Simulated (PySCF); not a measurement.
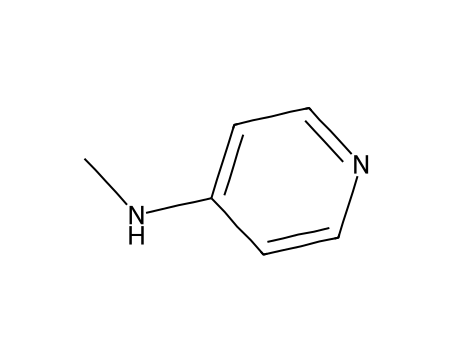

The picture comes from a calculation with PySCF.

2D structure.

> Give its SMILES.

CNc1ccncc1

> What is the molecular formula?

C6H8N2.

Time and hardware: the PBE0-D3(BJ)/def2-SVP geometry optimisation behind this (16 atoms in its input) needed 55 s of wall time on one thread (processor not recorded).
